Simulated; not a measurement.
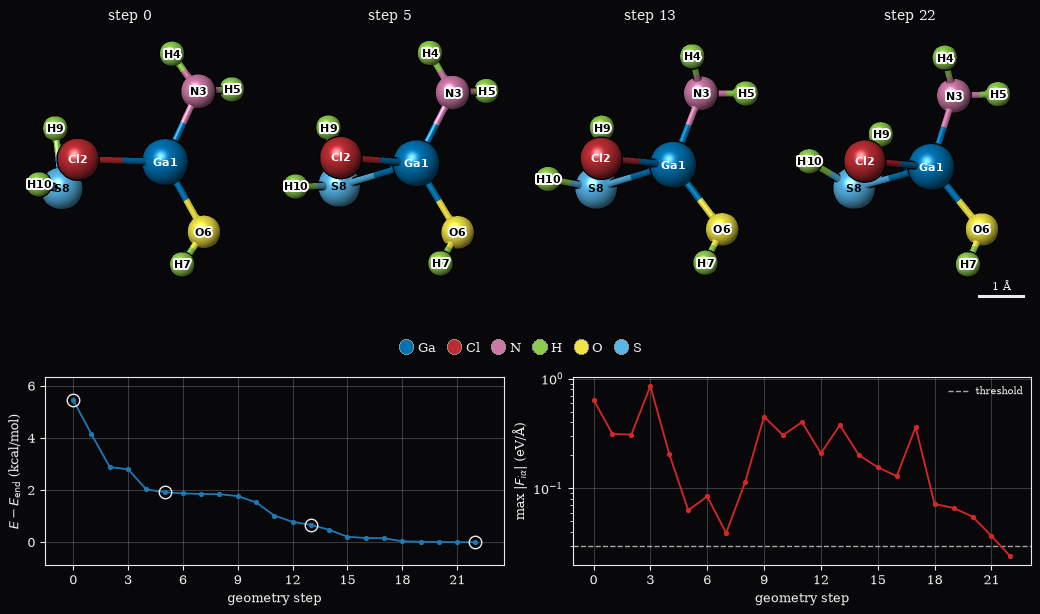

Frames of a relaxation of GaNH₅SOCl, marked on the history of the run. Style: ball-and-stick. Shown at a tilt.

The run was meant to prepare an end point of a later path (reaction) calculation, from a guessed geometry; whether the relaxed structure still is that end point isn't judged here.

The calculation used RKS PBE0/def2-SVP.

Input
```yaml
crystal:
  periodic: [false, false, false]
  atoms:
    - { symbol: Ga, position_ang: [0.053216, -0.274545, -0.138343] }
    - { symbol: Cl, position_ang: [-0.061274, -0.87258, 1.996956] }
    - { symbol: "N", position_ang: [1.680929, -0.197191, -0.914241] }
    - { symbol: H, position_ang: [2.505942, -0.168082, -0.327359] }
    - { symbol: H, position_ang: [1.832058, 0.271918, -1.802714] }
    - { symbol: O, position_ang: [-1.466733, -0.175885, -1.048214] }
    - { symbol: H, position_ang: [-2.244642, -0.344406, -0.507255] }
    - { symbol: S, position_ang: [-0.116915, 2.796225, 1.455701] }
    - { symbol: H, position_ang: [1.226622, 2.814693, 1.595811] }
    - { symbol: H, position_ang: [-0.234903, 1.678652, 2.257158] }
basis:
  gaussian: { orbitals: def2-SVP }
hamiltonian:
  xc: pbe0
relax:
  f_tol: 0.03
  max_steps: 50
output:
  orbitals: {}
```

Command:
```bash
dft run input.yaml --threads 4 --pin off --max-ram 5120MiB --backend cpu --events-out ev --progress --plain --runs-dir out
```

Question: What happens along the run?

Answer: The atom that moves furthest after the best rigid fit is H9 (1.06 Å). By element the largest moves are H 1.06 Å, N 0.72 Å, S 0.48 Å, Cl 0.37 Å, Ga 0.36 Å, O 0.16 Å. Near-neighbour distances that change, for instance: Ga1–S8 3.464 → 2.664 Å, Ga1–N3 1.805 → 1.850 Å, Ga1–Cl2 2.220 → 2.178 Å, S8–H10 1.380 → 1.351 Å. New bonds form, among them: Ga1–S8 (3.46 → 2.66 Å). Bond angles that change, for instance: Ga1–N3–H5 122.0° → 114.2°, N3–Ga1–O6 123.4° → 118.6°, Ga1–N3–H4 119.1° → 114.7°. After 22 geometry steps the energy has fallen by 5.45 kcal/mol. Largest force component: 0.65 eV/Å at the start, 0.024 eV/Å at the end. The run took 41 s on 4 threads of Intel(R) Xeon(R) Platinum 8488C (Sapphire Rapids) (shared host), peak memory 0.34 GiB. From step 0 to 5: S8 moves most (0.48 Å), energy −3.53 kcal/mol. From step 5 to 13: N3 moves most (0.45 Å), energy −1.25 kcal/mol. From step 13 to 22: H9 moves most (0.45 Å), energy −0.67 kcal/mol.

| step | E − E(0), kcal/mol | largest force component, eV/Å |
| --- | --- | --- |
| 0 | 0.00 | 0.6457 |
| 1 | -1.30 | 0.3135 |
| 2 | -2.57 | 0.3093 |
| 3 | -2.65 | 0.8589 |
| 4 | -3.42 | 0.2052 |
| 5 | -3.53 | 0.0631 |
| 6 | -3.58 | 0.0845 |
| 7 | -3.60 | 0.0391 |
| 8 | -3.61 | 0.1138 |
| 9 | -3.68 | 0.4511 |
| 10 | -3.92 | 0.3057 |
| 11 | -4.43 | 0.4021 |
| 12 | -4.67 | 0.2088 |
| 13 | -4.78 | 0.3784 |
| 14 | -4.98 | 0.2015 |
| 15 | -5.24 | 0.1557 |
| 16 | -5.29 | 0.1295 |
| 17 | -5.30 | 0.3618 |
| 18 | -5.42 | 0.0721 |
| 19 | -5.43 | 0.0662 |
| 20 | -5.44 | 0.0553 |
| 21 | -5.45 | 0.0368 |
| 22 | -5.45 | 0.0239 |

Limits of the set-up: the start holds two separate molecules, 2.6 Å apart at their closest, whose relative position is a soft coordinate and is computed without a dispersion correction.
